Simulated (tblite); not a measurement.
# CHF₃ (charge +1): geometry relaxation

The run: geometry relaxation of CHF₃, charge +1, multiplicity 2, SMILES FC(F)[F+]. Method and program: GFN2-xTB geometry optimisation, gas phase (tblite 0.8.0).

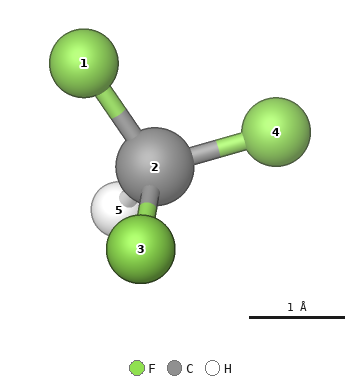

Fig. 1: The input geometry (ball-and-stick view, seen at a tilt; atoms are numbered from 1 in the order of the input). Bond lengths as drawn: C–F 1.31 to 1.35 Å and C–H 1.14 Å.

Input
```
{"job": {"kind": "relax", "xc": "GFN2-xTB", "basis": "xTB"}, "charge": 1, "multiplicity": 2}
F      1.110200    -0.621900    -0.392900
C     -0.006100     0.014100     0.025300
F     -1.043700    -0.694500    -0.332300
F     -0.050800     1.224400    -0.527900
H      0.024900     0.089300     1.159100
```

The first line tells a small driver script what to run in tblite; the rest is the geometry in Å.

Run as:
```bash
OMP_NUM_THREADS=1 python <driver script> task.json out
```

Output
```
step      E/eV     max force
  0    -440.04965    3.053
  1    -440.17242    1.137
  2    -440.19796    0.383
  3    -440.20390    0.235
  4    -440.20651    0.203
  5    -440.20756    0.134
  6    -440.20823    0.057
  7    -440.20832    0.022
  8    -440.20834    0.013
  9    -440.20835    0.011
 10    -440.20836    0.013
 11    -440.20837    0.008
```

Trajectory as extended XYZ (Å, eV, eV/Å), 12 frames, from step=0 to step=11
```
5
Properties=species:S:1:pos:R:3:forces:R:3 step=0 energy=-440.04965
F     1.1102   -0.6219   -0.3929   -0.6940   0.5910   0.8710
C    -0.0061    0.0141    0.0253    0.7050  -0.2160  -2.9630
F    -1.0437   -0.6945   -0.3323   -0.1230   0.1130   0.5270
F    -0.0508    1.2244   -0.5279    0.0330  -0.6190   0.8920
H     0.0249    0.0893    1.1591    0.0800   0.1310   0.6720
5
Properties=species:S:1:pos:R:3:forces:R:3 step=1 energy=-440.17242
F     1.1003   -0.6135   -0.3805    0.0110   0.1460   0.4020
C     0.0040    0.0110   -0.0170    0.2500  -0.2090  -1.0890
F    -1.0455   -0.6929   -0.3247   -0.3030  -0.0560   0.2800
F    -0.0503    1.2156   -0.5152    0.0070   0.0510   0.3890
H     0.0260    0.0912    1.1687    0.0340   0.0690   0.0190
5
Properties=species:S:1:pos:R:3:forces:R:3 step=2 energy=-440.19796
F     1.1000   -0.6098   -0.3711    0.3530  -0.1080   0.1020
C     0.0100    0.0063   -0.0430   -0.1780  -0.1010  -0.1980
F    -1.0522   -0.6940   -0.3182   -0.1810  -0.0330   0.1430
F    -0.0501    1.2162   -0.5060   -0.0030   0.2020   0.1470
H     0.0268    0.0928    1.1696    0.0090   0.0400  -0.1930
5
Properties=species:S:1:pos:R:3:forces:R:3 step=3 energy=-440.20390
F     1.1058   -0.6108   -0.3671    0.1900  -0.0570   0.0500
C     0.0083    0.0035   -0.0529   -0.0830  -0.0500   0.0410
F    -1.0566   -0.6947   -0.3142   -0.1130  -0.0260   0.0590
F    -0.0502    1.2195   -0.5013   -0.0030   0.1080   0.0820
H     0.0272    0.0939    1.1668    0.0090   0.0250  -0.2330
5
Properties=species:S:1:pos:R:3:forces:R:3 step=4 energy=-440.20651
F     1.1114   -0.6118   -0.3638    0.0090   0.0080   0.0290
C     0.0067    0.0012   -0.0576    0.0080  -0.0150   0.1140
F    -1.0609   -0.6955   -0.3112   -0.0250  -0.0010   0.0080
F    -0.0502    1.2226   -0.4971   -0.0020  -0.0070   0.0500
H     0.0276    0.0949    1.1609    0.0100   0.0150  -0.2020
5
Properties=species:S:1:pos:R:3:forces:R:3 step=5 energy=-440.20756
F     1.1135   -0.6120   -0.3620   -0.0530   0.0240   0.0190
C     0.0063    0.0001   -0.0576    0.0260  -0.0020   0.0840
F    -1.0629   -0.6958   -0.3098    0.0190   0.0110  -0.0060
F    -0.0503    1.2235   -0.4945   -0.0020  -0.0440   0.0350
H     0.0279    0.0956    1.1552    0.0090   0.0110  -0.1330
5
Properties=species:S:1:pos:R:3:forces:R:3 step=6 energy=-440.20823
F     1.1141   -0.6117   -0.3604   -0.0550   0.0130   0.0070
C     0.0062   -0.0008   -0.0559    0.0160   0.0030   0.0130
F    -1.0638   -0.6957   -0.3089    0.0330   0.0080  -0.0110
F    -0.0503    1.2234   -0.4920   -0.0020  -0.0350   0.0170
H     0.0283    0.0963    1.1484    0.0070   0.0110  -0.0260
5
Properties=species:S:1:pos:R:3:forces:R:3 step=7 energy=-440.20832
F     1.1134   -0.6116   -0.3602   -0.0220  -0.0020   0.0020
C     0.0064   -0.0008   -0.0551    0.0020   0.0010  -0.0040
F    -1.0633   -0.6956   -0.3091    0.0160  -0.0010  -0.0090
F    -0.0504    1.2228   -0.4915   -0.0030  -0.0080   0.0100
H     0.0285    0.0966    1.1472    0.0060   0.0110   0.0010
5
Properties=species:S:1:pos:R:3:forces:R:3 step=8 energy=-440.20834
F     1.1128   -0.6116   -0.3602   -0.0040  -0.0090   0.0000
C     0.0064   -0.0007   -0.0549   -0.0030  -0.0010  -0.0030
F    -1.0629   -0.6956   -0.3093    0.0040  -0.0060  -0.0080
F    -0.0504    1.2226   -0.4914   -0.0030   0.0050   0.0070
H     0.0286    0.0968    1.1471    0.0060   0.0110   0.0040
5
Properties=species:S:1:pos:R:3:forces:R:3 step=9 energy=-440.20835
F     1.1125   -0.6118   -0.3603    0.0040  -0.0100  -0.0010
C     0.0064   -0.0007   -0.0549   -0.0040  -0.0020  -0.0010
F    -1.0627   -0.6957   -0.3096   -0.0020  -0.0070  -0.0070
F    -0.0505    1.2226   -0.4911   -0.0020   0.0090   0.0050
H     0.0288    0.0971    1.1472    0.0050   0.0090   0.0040
5
Properties=species:S:1:pos:R:3:forces:R:3 step=10 energy=-440.20836
F     1.1121   -0.6123   -0.3602    0.0110  -0.0060  -0.0020
C     0.0063   -0.0008   -0.0550   -0.0040  -0.0030   0.0020
F    -1.0623   -0.6961   -0.3102   -0.0080  -0.0050  -0.0040
F    -0.0507    1.2227   -0.4906   -0.0010   0.0090   0.0020
H     0.0292    0.0978    1.1472    0.0020   0.0060   0.0030
5
Properties=species:S:1:pos:R:3:forces:R:3 step=11 energy=-440.20837
F     1.1120   -0.6127   -0.3602    0.0080  -0.0010  -0.0020
C     0.0062   -0.0009   -0.0550   -0.0020  -0.0030   0.0020
F    -1.0623   -0.6963   -0.3105   -0.0060  -0.0010  -0.0020
F    -0.0509    1.2229   -0.4902    0.0000   0.0030   0.0000
H     0.0294    0.0983    1.1472    0.0010   0.0030   0.0010
```

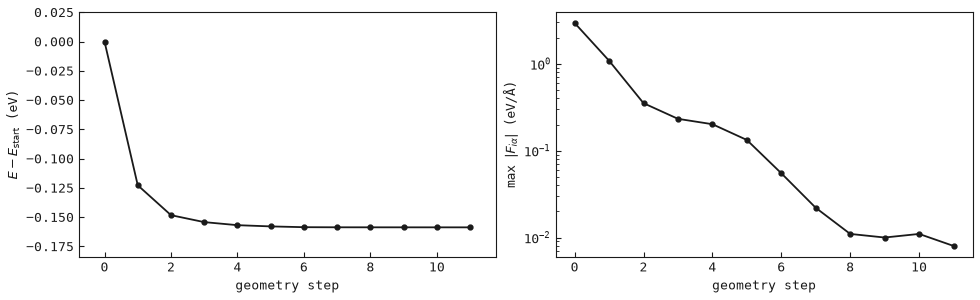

Fig. 2: Progress of the relaxation, step by step (steps are counted from 0).

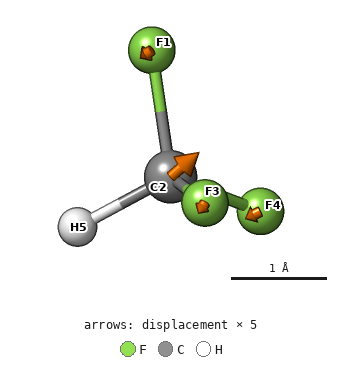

Fig. 3: The starting structure with the displacements as orange arrows, magnified 5 times (ball-and-stick view, seen at a tilt). The two geometries are laid on each other by the best rigid fit. After 11 geometry steps the energy has fallen by 0.159 eV. Largest force component: 3 eV/Å at the start, 0.008 eV/Å at the end. The atom that moves furthest after the best rigid fit is C2 (0.083 Å). By element the largest moves are C 0.083 Å, F 0.038 Å, H 0.016 Å. Distances before and after: C2–H5 1.137 → 1.207 Å, F1–C2 1.351 → 1.300 Å, C2–F4 1.331 → 1.300 Å, C2–F3 1.306 → 1.300 Å. Among the angles that change: F4–C2–H5 110.8° → 104.9°, F1–C2–F3 108.4° → 113.7°, F1–C2–F4 109.1° → 113.7°. (Atoms are counted from 1 in the order of the input.)

Key numbers

```csv
quantity,value
outcome,converged
total energy,−440.2084 eV
hardware,"1 CPU thread, shared host"
peak memory,0.32 GiB
```

Time and hardware: the GFN2-xTB geometry optimisation behind this (5 atoms in its input) took 0.03 s of wall time on one thread of Arm Neoverse V1. The machine was shared with other jobs.
